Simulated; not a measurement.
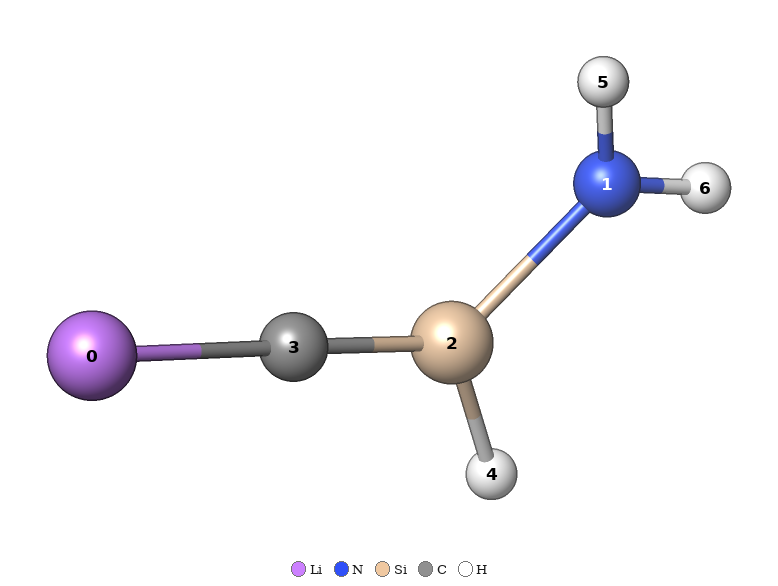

The structure as it stands in the input. Atoms are numbered from 0, in the order of the input.

The calculation was set up as follows.

```yaml
crystal:
  periodic: [false, false, false]
  atoms:
    - {symbol: Li, position_ang: [-0.878787, -2.986376, 1.909274]}
    - {symbol: N, position_ang: [-0.361310, 1.170746, -0.670174]}
    - {symbol: Si, position_ang: [0.534284, -0.197473, 0.060570]}
    - {symbol: C, position_ang: [-0.101090, -1.422533, 0.874632]}
    - {symbol: H, position_ang: [1.996122, -0.030453, -0.203355]}
    - {symbol: H, position_ang: [-1.376181, 1.249276, -0.604836]}
    - {symbol: H, position_ang: [0.102827, 1.923292, -1.178752]}
basis:
  gaussian: {orbitals: def2-SVP}
magnetization: {spin_polarized: true, initial_magnetization: 1}
hamiltonian: {xc: pbe, dispersion: d4}
relax: {f_tol: 0.03, max_steps: 250}
```

Command:

```sh
dft run in.yaml --threads 2 --pin off --events-out ev --progress --plain --max-ram 4352MiB
```

Output (its end):

```
mean field -10642.55591130 eV, -391.1067159568 hartree, gradient 1.4e-5 eV, S^2 0.756878; 5 other end points of the search recorded, 0 dependent functions left out
the calculation of the forces begins
reference -10642.55595847 eV, -391.1067176902 hartree; 17, 16 occupied and 53, 54 virtual orbitals, 836 factors
Total energy: -10642.69508413 eV, -391.1118304641 hartree
Atom 0 at    -0.785299    -3.007400     1.874321 Å, force    -0.000837    -0.000089    -0.000293 eV/Å
Atom 1 at    -0.309967     1.249466    -0.565096 Å, force    -0.002494    -0.011749     0.009830 eV/Å
Atom 2 at     0.477870    -0.167549     0.075514 Å, force     0.002615     0.014150    -0.009272 eV/Å
Atom 3 at    -0.216065    -1.512630     0.917747 Å, force     0.000916    -0.004591     0.002114 eV/Å
Atom 4 at     1.946738     0.044046    -0.202289 Å, force    -0.006547    -0.000650     0.003093 eV/Å
Atom 5 at    -1.329647     1.297592    -0.611270 Å, force     0.004499     0.002825     0.000374 eV/Å
Atom 6 at     0.132236     1.802954    -1.301568 Å, force     0.001849     0.000104    -0.005848 eV/Å
Dipole moment:    -0.458161    -0.654498     0.306474 e Å
```

Cost: the calculation behind this (7 atoms in its input) took 36 s (wall time) on 2 threads of Arm Neoverse V2. The host was shared, and the program was a development build.
